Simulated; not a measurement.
## How strongly the parts of h-BN/fluorographene heterobilayer (74 atoms) bind

Aim: the interaction energy between the two parts of h-BN/fluorographene heterobilayer (74 atoms) and its distance dependence.

Calculated with an electronic-structure code; Kohn-Sham DFT, LDA, PAW (set soft_2), plane waves.

## Step 1: Starting point

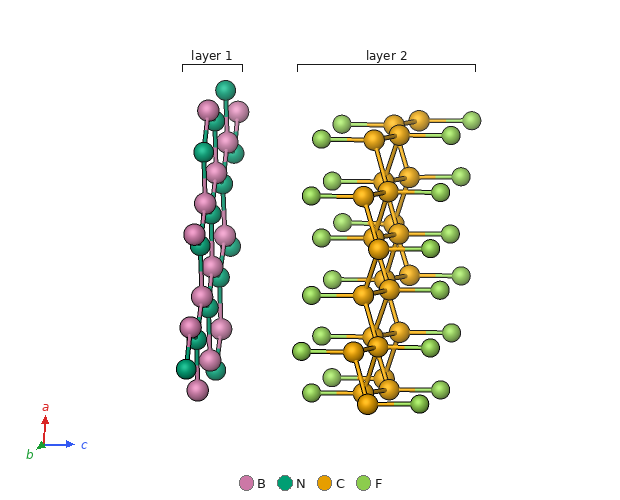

Start, viewed from the side, with the c axis across the page; boron pink, nitrogen teal, carbon orange, fluorine green.

The cell holds 74 atoms: 13 B, 13 N, 24 C and 24 F. Cell: a = 9.018 Å, b = 9.017 Å, c = 22.150 Å, α = 90.0°, β = 90.0°, γ = 120.0°. It derives from BN and CF. 13 cells of h-BN (a = 2.504 Å, strained -0.12 %) and 12 cells of fluorographene (a = 2.6 Å, +0.12 %) on one hexagonal cell, twist 16.10 deg; facing planes 2.91 Å apart; 16 Å of vacuum; displaced by a Gaussian of 0.01 Å. Regions: layer 1, 26 atoms (13 B and 13 N); layer 2, 48 atoms (24 C and 24 F). Vacuum lies along c.

Coordinates:

```cif
data_structure
_symmetry_space_group_name_H-M 'P 1'
_symmetry_Int_Tables_number 1
_cell_length_a 9.0175
_cell_length_b 9.0175
_cell_length_c 22.1500
_cell_angle_alpha 90.000
_cell_angle_beta 90.000
_cell_angle_gamma 120.000
_cell_volume 1559.83
loop_
_atom_site_label
_atom_site_type_symbol
_atom_site_fract_x
_atom_site_fract_y
_atom_site_fract_z
_atom_site_occupancy
B1 B 0.25813 0.89916 0.36088 1
N2 N 0.20190 0.71869 0.36073 1
B3 B 0.33484 0.66657 0.36129 1
N4 N 0.28232 0.48672 0.36123 1
B5 B 0.56435 0.97617 0.36175 1
N6 N 0.51158 0.79400 0.36092 1
B7 B 0.17912 0.12633 0.36128 1
N8 N 0.12894 0.94996 0.36136 1
B9 B 0.40887 0.43575 0.36025 1
N10 N 0.35849 0.25549 0.36121 1
B11 B 0.64255 0.74465 0.36128 1
N12 N 0.59138 0.56526 0.36094 1
B13 B 0.87165 0.05259 0.36091 1
N14 N 0.81929 0.87049 0.36138 1
B15 B 0.48710 0.20549 0.36221 1
N16 N 0.43609 0.02648 0.36137 1
B17 B 0.71884 0.51376 0.36108 1
N18 N 0.66667 0.33395 0.36139 1
B19 B 0.94859 0.82093 0.36127 1
N20 N 0.89790 0.64035 0.36138 1
B21 B 0.79504 0.28226 0.36119 1
N22 N 0.74289 0.10389 0.36171 1
B23 B 0.02640 0.58953 0.35982 1
N24 N 0.97481 0.41007 0.36105 1
B25 B 0.10088 0.35849 0.36159 1
N26 N 0.05187 0.18004 0.36072 1
C27 C 0.51478 0.51542 0.55471 1
C28 C 0.51295 0.34660 0.57626 1
F29 F 0.51325 0.51193 0.49217 1
F30 F 0.51433 0.34795 0.63799 1
C31 C 0.67986 0.84567 0.55467 1
C32 C 0.68067 0.68005 0.57596 1
F33 F 0.68033 0.84726 0.49235 1
F34 F 0.67962 0.68063 0.63872 1
C35 C 0.51196 0.01297 0.55419 1
C36 C 0.51076 0.84432 0.57699 1
F37 F 0.51517 0.01376 0.49282 1
F38 F 0.51489 0.84837 0.63904 1
C39 C 0.67992 0.34911 0.55463 1
C40 C 0.67886 0.17932 0.57651 1
F41 F 0.68028 0.34576 0.49269 1
F42 F 0.68305 0.18234 0.63851 1
C43 C 0.84575 0.67948 0.55508 1
C44 C 0.84662 0.51379 0.57702 1
F45 F 0.84749 0.68156 0.49228 1
F46 F 0.84747 0.51520 0.63889 1
C47 C 0.84626 0.18065 0.55441 1
C48 C 0.84559 0.01522 0.57625 1
F49 F 0.84789 0.18147 0.49205 1
F50 F 0.84748 0.01441 0.63905 1
C51 C 0.01506 0.51374 0.55452 1
C52 C 0.01147 0.34564 0.57703 1
F53 F 0.01454 0.51359 0.49262 1
F54 F 0.01251 0.34621 0.63867 1
C55 C 0.17940 0.84651 0.55509 1
C56 C 0.18092 0.67772 0.57591 1
F57 F 0.18007 0.84620 0.49288 1
F58 F 0.17908 0.67838 0.63871 1
C59 C 0.01454 0.01397 0.55466 1
C60 C 0.01206 0.84623 0.57605 1
F61 F 0.01627 0.01560 0.49241 1
F62 F 0.01441 0.84637 0.63821 1
C63 C 0.18032 0.34609 0.55366 1
C64 C 0.18029 0.17951 0.57720 1
F65 F 0.18179 0.34843 0.49246 1
F66 F 0.18029 0.17957 0.63935 1
C67 C 0.34604 0.68098 0.55466 1
C68 C 0.34920 0.51440 0.57754 1
F69 F 0.34422 0.67780 0.49255 1
F70 F 0.34932 0.51487 0.63805 1
C71 C 0.34916 0.18318 0.55546 1
C72 C 0.34781 0.01388 0.57684 1
F73 F 0.34726 0.17920 0.49289 1
F74 F 0.34773 0.01284 0.63860 1
```

## Step 2: Single point at the start

A single point comes first, to see the forces before anything moves.

input.yaml

```yaml
crystal:
  lattice:
    - [9.0175, 0.0, 0.0]
    - [-4.50875, 7.80938, 0.0]
    - [0.0, 0.0, 22.15]
  atoms:
    - { symbol: B, position: [0.25813, 0.89916, 0.36088] }
    - { symbol: "N", position: [0.2019, 0.71869, 0.36073] }
    - { symbol: B, position: [0.33484, 0.66657, 0.36129] }
    - { symbol: "N", position: [0.28232, 0.48672, 0.36123] }
    - { symbol: B, position: [0.56435, 0.97617, 0.36175] }
    - { symbol: "N", position: [0.51158, 0.794, 0.36092] }
    - { symbol: B, position: [0.17912, 0.12633, 0.36128] }
    - { symbol: "N", position: [0.12894, 0.94996, 0.36136] }
    - { symbol: B, position: [0.40887, 0.43575, 0.36025] }
    - { symbol: "N", position: [0.35849, 0.25549, 0.36121] }
    - { symbol: B, position: [0.64255, 0.74465, 0.36128] }
    - { symbol: "N", position: [0.59138, 0.56526, 0.36094] }
    - { symbol: B, position: [0.87165, 0.05259, 0.36091] }
    - { symbol: "N", position: [0.81929, 0.87049, 0.36138] }
    - { symbol: B, position: [0.4871, 0.20549, 0.36221] }
    - { symbol: "N", position: [0.43609, 0.02648, 0.36137] }
    - { symbol: B, position: [0.71884, 0.51376, 0.36108] }
    - { symbol: "N", position: [0.66667, 0.33395, 0.36139] }
    - { symbol: B, position: [0.94859, 0.82093, 0.36127] }
    - { symbol: "N", position: [0.8979, 0.64035, 0.36138] }
    - { symbol: B, position: [0.79504, 0.28226, 0.36119] }
    - { symbol: "N", position: [0.74289, 0.10389, 0.36171] }
    - { symbol: B, position: [0.0264, 0.58953, 0.35982] }
    - { symbol: "N", position: [0.97481, 0.41007, 0.36105] }
    - { symbol: B, position: [0.10088, 0.35849, 0.36159] }
    - { symbol: "N", position: [0.05187, 0.18004, 0.36072] }
    - { symbol: C, position: [0.51478, 0.51542, 0.55471] }
    - { symbol: C, position: [0.51295, 0.3466, 0.57626] }
    - { symbol: F, position: [0.51325, 0.51193, 0.49217] }
    - { symbol: F, position: [0.51433, 0.34795, 0.63799] }
    - { symbol: C, position: [0.67986, 0.84567, 0.55467] }
    - { symbol: C, position: [0.68067, 0.68005, 0.57596] }
    - { symbol: F, position: [0.68033, 0.84726, 0.49235] }
    - { symbol: F, position: [0.67962, 0.68063, 0.63872] }
    - { symbol: C, position: [0.51196, 0.01297, 0.55419] }
    - { symbol: C, position: [0.51076, 0.84432, 0.57699] }
    - { symbol: F, position: [0.51517, 0.01376, 0.49282] }
    - { symbol: F, position: [0.51489, 0.84837, 0.63904] }
    - { symbol: C, position: [0.67992, 0.34911, 0.55463] }
    - { symbol: C, position: [0.67886, 0.17932, 0.57651] }
    - { symbol: F, position: [0.68028, 0.34576, 0.49269] }
    - { symbol: F, position: [0.68305, 0.18234, 0.63851] }
    - { symbol: C, position: [0.84575, 0.67948, 0.55508] }
    - { symbol: C, position: [0.84662, 0.51379, 0.57702] }
    - { symbol: F, position: [0.84749, 0.68156, 0.49228] }
    - { symbol: F, position: [0.84747, 0.5152, 0.63889] }
    - { symbol: C, position: [0.84626, 0.18065, 0.55441] }
    - { symbol: C, position: [0.84559, 0.01522, 0.57625] }
    - { symbol: F, position: [0.84789, 0.18147, 0.49205] }
    - { symbol: F, position: [0.84748, 0.01441, 0.63905] }
    - { symbol: C, position: [0.01506, 0.51374, 0.55452] }
    - { symbol: C, position: [0.01147, 0.34564, 0.57703] }
    - { symbol: F, position: [0.01454, 0.51359, 0.49262] }
    - { symbol: F, position: [0.01251, 0.34621, 0.63867] }
    - { symbol: C, position: [0.1794, 0.84651, 0.55509] }
    - { symbol: C, position: [0.18092, 0.67772, 0.57591] }
    - { symbol: F, position: [0.18007, 0.8462, 0.49288] }
    - { symbol: F, position: [0.17908, 0.67838, 0.63871] }
    - { symbol: C, position: [0.01454, 0.01397, 0.55466] }
    - { symbol: C, position: [0.01206, 0.84623, 0.57605] }
    - { symbol: F, position: [0.01627, 0.0156, 0.49241] }
    - { symbol: F, position: [0.01441, 0.84637, 0.63821] }
    - { symbol: C, position: [0.18032, 0.34609, 0.55366] }
    - { symbol: C, position: [0.18029, 0.17951, 0.5772] }
    - { symbol: F, position: [0.18179, 0.34843, 0.49246] }
    - { symbol: F, position: [0.18029, 0.17957, 0.63935] }
    - { symbol: C, position: [0.34604, 0.68098, 0.55466] }
    - { symbol: C, position: [0.3492, 0.5144, 0.57754] }
    - { symbol: F, position: [0.34422, 0.6778, 0.49255] }
    - { symbol: F, position: [0.34932, 0.51487, 0.63805] }
    - { symbol: C, position: [0.34916, 0.18318, 0.55546] }
    - { symbol: C, position: [0.34781, 0.01388, 0.57684] }
    - { symbol: F, position: [0.34726, 0.1792, 0.49289] }
    - { symbol: F, position: [0.34773, 0.01284, 0.6386] }
kpoints:
  mp_grid: { grid: [3, 3, 1] }
hamiltonian:
  xc: lda
scf:
  occupations: { method: fermi_dirac, width: 0.05 }
output:
  forces: true
```

Run with:

```bash
$ dft run input.yaml --threads 4 --pin off --max-ram 15872MiB --backend cpu --events-out ev --progress --plain --runs-dir out
```

Numbers of over 12 decimals in the logs are rounded to 6 here.

The log of the run:

```text
Engine: dft, aarch64-unknown-linux-gnu
Pseudopotentials: kind: paw
Pseudopotential: B, paw, valence charge 3, recommended cutoff 420 eV (normal), B.paw
Pseudopotential: N, paw, valence charge 5, recommended cutoff 420 eV (normal), N.paw
Pseudopotential: C, paw, valence charge 4, recommended cutoff 420 eV (normal), C.paw
Pseudopotential: F, paw, valence charge 7, recommended cutoff 420 eV (normal), F.paw
[... 3 lines on functional and potentials left out ...]
Crystal: 74 atoms, lattice volume = 1559.827 Å³
Basis set: ecut = 420 eV, 30387 PW (Γ)
Bands: 258, of which v1, the nominal top of the filled ones, is band 184 counted from 1 (183 counted from 0)
Symmetry: 1 space group operations
Space group: P1 (ITA 1), of the structure as read, at distance tolerance 1.2e-4 Å
k-points: 5 of 9 (time reversal used)
[... 13 lines on functional and potentials left out ...]
Initial density: superposition of atomic densities (neutral atoms: chi_scale 0, normalization atom), corrected by the library's trained network
Initial wavefunctions: pseudopotential atomic-orbital guess
Functional: x = slater, c = lda
SCF iter   1: F=—  HF=-31698.931783 eV  |F-HF|=—  |Δ(HF+E_count)|=         —  Δρ=8.89e-3  dr2=1.04e0  ethr=1.77e-3  ⟨swp⟩=8.0  Hψ=6277  notcnv=0  defer=291
preconditioner: auto → Resta (q_TF=auto, 2.145 Å⁻¹)  ε∞=2.1  [insulator: Δε(μ)=1.884 eV  Ē_g=16.934 eV  σ=0.050 eV  W_gap=1.00  n_scr=236 (ndim 8)  ℏωp=18.0 eV  f_vac=0.589  D(μ)=0.00/eV (n_scr^D=0)  ε∞_Penn≈2.1  vacuum switching on, ρ_ref=2.1e-2 e/Å³]
SCF iter   2: F=—  HF=-31698.629552 eV  |F-HF|=—  |Δ(HF+E_count)|=   3.02e-1  Δρ=3.25e-3  dr2=1.75e-1  ethr=2.84e-4  ⟨swp⟩=2.8  Hψ=2224  notcnv=0  defer=330
SCF iter   3: F=—  HF=-31698.581050 eV  |F-HF|=—  |Δ(HF+E_count)|=   4.85e-2  Δρ=1.62e-3  dr2=4.43e-2  ethr=4.77e-5  ⟨swp⟩=2.0  Hψ=1668  notcnv=0  defer=105
automatic band count: iteration 3 solves 213 bands in place of 258: the levels show a gap, and the empty bands left out lie too high to hold charge; the band table lists the bands solved (type scf.n_extra_bands for more)
SCF iter   4: F=—  HF=-31698.565708 eV  |F-HF|=—  |Δ(HF+E_count)|=   1.53e-2  Δρ=6.21e-4  dr2=5.62e-3  ethr=1.20e-5  ⟨swp⟩=2.0  Hψ=1902  notcnv=0  defer=105
SCF iter   5: F=—  HF=-31698.564371 eV  |F-HF|=—  |Δ(HF+E_count)|=   1.34e-3  Δρ=2.20e-4  dr2=6.53e-4  ethr=1.53e-6  ⟨swp⟩=2.0  Hψ=1796  notcnv=0  defer=105
SCF iter   6: F=—  HF=-31698.564252 eV  |F-HF|=—  |Δ(HF+E_count)|=   1.19e-4  Δρ=5.76e-5  dr2=4.30e-5  ethr=1.78e-7  ⟨swp⟩=2.0  Hψ=1760  notcnv=0  defer=105
SCF iter   7: F=—  HF=-31698.564900 eV  |F-HF|=—  |Δ(HF+E_count)|=   6.49e-4  Δρ=2.23e-5  dr2=5.59e-6  ethr=1.17e-8  ⟨swp⟩=2.2  Hψ=1756  notcnv=0  defer=105
SCF iter   8: F=—  HF=-31698.564901 eV  |F-HF|=—  |Δ(HF+E_count)|=   5.74e-7  Δρ=4.60e-6  dr2=1.95e-7  ethr=1.52e-9  ⟨swp⟩=2.0  Hψ=1806  notcnv=0  defer=105
SCF iter   9: F=-31698.564901 eV  HF=-31698.564901 eV  |F-HF|=5.16e-9  |Δ(HF+E_count)|=   6.09e-8  Δρ=1.75e-6  dr2=2.51e-8  ethr=2.72e-11  ⟨swp⟩=4.2  Hψ=3814  notcnv=0
SCF 1 converged in 9 iterations: F = -31698.564901 eV  dr2 = 2.51e-8
  greatest PAW one-centre occupation: 0.930 electrons in one spin orbital (limit 2), on the F atom at site 40 (counted from 0), in its partial waves of l = 0
SCF converged after 9 iterations
Free energy (F): -31698.564901 eV
Harris-Foulkes:  -31698.564901 eV  (|F-HF|=5.16e-9)
Internal energy: -31698.564882 eV  (E = F + TS)
E sigma→0 (E₀):  -31698.564892 eV
Entropy (-TS):   -0.000019 eV (-0.000 meV/atom)
Fermi energy:    -0.681856 eV
--- Per-component energies (eV) ---
  E_band       = -4241.521925
  E_kinetic    = 9429.315328
  E_local      = -280193.628857  (includes V_loc(G=0)·N_el)
  E_nonlocal   = 3249.976602
  E_hartree    = 135325.812559
  E_xc         = -4172.928704
  E_vxc        = -5287.524261  (∫ρ·V_xc dr)
  E_paw        = -9182.939849  (= ΣΔE_a)
  E_vpaw       = -2091.327617  (= ΣTr[D̂ρ^β])
  E_aug_tail   = 0.049767  (compensation charges beyond the density's cutoff)
  E_ewald      = 113839.915832
  E_core_change = 5.862440  (= ΣΔE_core)
  E_smearing   = -0.000019  (= −TS)
  E_closure    = -0.000000  (closes the sum)
  Σ components = -31698.564901   (vs F -31698.564901, Δ=0.00e0)
--- Forces (eV/Å), atoms counted from 1 ---
  atom   1  B     -0.61214808    -0.43259148     0.08446775
  atom   2  N      1.98200554     0.04422697    -0.07814272
  atom   3  B     -1.27564279    -0.02439044    -0.12901669
  atom   4  N     -0.59290087     0.10528029    -0.02544317
  atom   5  B      0.03434554    -0.70318682    -0.13651972
  atom   6  N      0.47522900     0.85071316     0.12611964
  atom   7  B     -0.26687822     0.84728352    -0.05374130
  atom   8  N     -0.02955386    -0.67182672    -0.05157688
  atom   9  B      0.90647006    -0.00498066     0.28023294
  atom  10  N     -0.13594259     0.31680701    -0.00179512
  atom  11  B     -0.63768938    -0.57345579    -0.06120741
  atom  12  N     -0.59823008    -0.37216007    -0.07994432
  atom  13  B      0.19655948    -0.39249481     0.12635295
  atom  14  N      0.28961930     1.13379583    -0.03940470
[...]
atom  73  F     -0.04368732     0.14717205     1.05202072
  atom  74  F      0.10673374     0.02688856    -0.63497202
  max |Σ_I F_I| component: 1.27e-2 eV/Å
```

Elapsed: 64 s, on 4 threads of Arm Neoverse V1, shared host; peak memory 6.6 GiB.

Reading the cycles: dr2 is the Hartree energy of the density residual (eV), the measure of convergence; HF is the Harris–Foulkes estimate of the energy, which meets the free energy F at convergence.

The r.m.s. force at the start is 0.50 eV/Å.

## Step 3: Relaxation

The atoms are relaxed in the fixed cell, aiming at the force tolerance of the input.

input.yaml

```yaml
crystal:
  lattice:
    - [9.0175, 0.0, 0.0]
    - [-4.50875, 7.80938, 0.0]
    - [0.0, 0.0, 22.15]
  atoms:
    [... the 74 atom lines of step 2 ...]
kpoints:
  mp_grid: { grid: [3, 3, 1] }
hamiltonian:
  xc: lda
scf:
  occupations: { method: fermi_dirac, width: 0.05 }
output:
  forces: true
relax:
  f_tol: 0.05
  max_steps: 120
```

The log of the run:

```text
[...]
Crystal: 74 atoms, lattice volume = 1559.827 Å³
Basis set: ecut = 420 eV, 30387 PW (Γ)
Bands: 258, of which v1, the nominal top of the filled ones, is band 184 counted from 1 (183 counted from 0)
Symmetry: 1 space group operations
[...]
k-points: 5 of 9 (time reversal used)
[...]
SCF iter   1: F=—  HF=-31698.931775 eV  |F-HF|=—  |Δ(HF+E_count)|=         —  Δρ=8.89e-3  dr2=1.04e0  ethr=1.77e-3  ⟨swp⟩=8.0  Hψ=6277  notcnv=0  defer=291
[...]
SCF iter   7: F=-31698.564899 eV  HF=-31698.564900 eV  |F-HF|=1.66e-6  |Δ(HF+E_count)|=   1.71e-5  Δρ=2.26e-5  dr2=5.71e-6  ethr=1.21e-8  ⟨swp⟩=4.0  Hψ=3778  notcnv=0
SCF 1 converged in 7 iterations: F = -31698.564899 eV  dr2 = 5.71e-6
[...]
relax step   1: F+E_penalty+E_count = -31698.56489852 eV  Δ(F+E_penalty+E_count) = +0.000e0 eV  max|allowed force component| = 1.982e0 eV/Å  Δτ_max = 0.0000 Å  (7 SCF iters, dr2 threshold 6.25e-5 eV, accepted)
[...]
relax step   2: F+E_penalty+E_count = -31698.97171840 eV  Δ(F+E_penalty+E_count) = -4.068e-1 eV  max|allowed force component| = 1.051e0 eV/Å  Δτ_max = 0.0629 Å  (6 SCF iters, dr2 threshold 1.00e-4 eV, accepted)
[...]
relax step   3: F+E_penalty+E_count = -31699.10737991 eV  Δ(F+E_penalty+E_count) = -1.357e-1 eV  max|allowed force component| = 8.458e-2 eV/Å  Δτ_max = 0.0422 Å  (6 SCF iters, dr2 threshold 6.91e-5 eV, accepted)
[...]
relax step   4: F+E_penalty+E_count = -31699.10993644 eV  Δ(F+E_penalty+E_count) = -2.557e-3 eV  max|allowed force component| = 1.699e-2 eV/Å  Δτ_max = 0.0139 Å  (7 SCF iters, accepted)
SCF converged after 7 iterations
Free energy (F): -31699.109936 eV
[...]
Internal energy: -31699.109935 eV  (E = F + TS)
E sigma→0 (E₀):  -31699.109936 eV
Entropy (-TS):   -0.000001 eV (-0.000 meV/atom)
Fermi energy:    -0.552696 eV
[...]
--- Forces (eV/Å), atoms counted from 1 ---
  atom   1  B     -0.00069247    -0.00076925    -0.00108233
  atom   2  N     -0.00024345     0.00051859    -0.00343147
  atom   3  B     -0.00033731     0.00005269    -0.00190402
  atom   4  N      0.00048711    -0.00050183    -0.00290595
  atom   5  B      0.00057708    -0.00008653    -0.00087733
  atom   6  N      0.00043990     0.00013037    -0.00346553
  atom   7  B     -0.00130781    -0.00020520    -0.00066783
  atom   8  N     -0.00004055    -0.00023499    -0.00339479
  atom   9  B     -0.00062097    -0.00007810    -0.00120391
  atom  10  N      0.00025279     0.00058070    -0.00171648
  atom  11  B      0.00021514     0.00061267    -0.00051800
  atom  12  N      0.00099788     0.00010213    -0.00224794
  atom  13  B      0.00049604    -0.00021647    -0.00060155
  atom  14  N      0.00008050     0.00047869    -0.00330684
[...]
atom  73  F     -0.00081218    -0.00060847     0.00029909
  atom  74  F     -0.00054950     0.00025448    -0.00185622
  max |Σ_I F_I| component: 2.46e-3 eV/Å
--- Relaxed structure (4 steps of the walk, 4 accepted, 0 SCFs on fresh bases) ---
  F+E_penalty+E_count = -31699.10993644 eV   max|allowed force component| = 1.699e-2 eV/Å
  atoms:
    - { symbol: B, position: [0.256426, 0.897730, 0.360933] }
    - { symbol: N, position: [0.205125, 0.718227, 0.360948] }
    - { symbol: B, position: [0.333323, 0.666937, 0.360932] }
    - { symbol: N, position: [0.282039, 0.487458, 0.360930] }
[...]
- { symbol: F, position: [0.347022, 0.013552, 0.637875] }
```

Run time: 3.5 min. Hardware: 4 threads; peak memory 6.6 GiB.

The relaxation converged after 4 steps, 0.545 eV below its start, with a largest force component of 0.017 eV/Å.

(Continued in part 2 of 3.)

[Logs are printed without paths, hosts, clocks, repeated set-up lines and the standing remarks that a program may print on its own settings, such as how far it seeks lower states.]

[Hosts, paths, dates, database ids (printed as entryN), source tags and the programs' standing remarks are cut or masked in the printed files.]
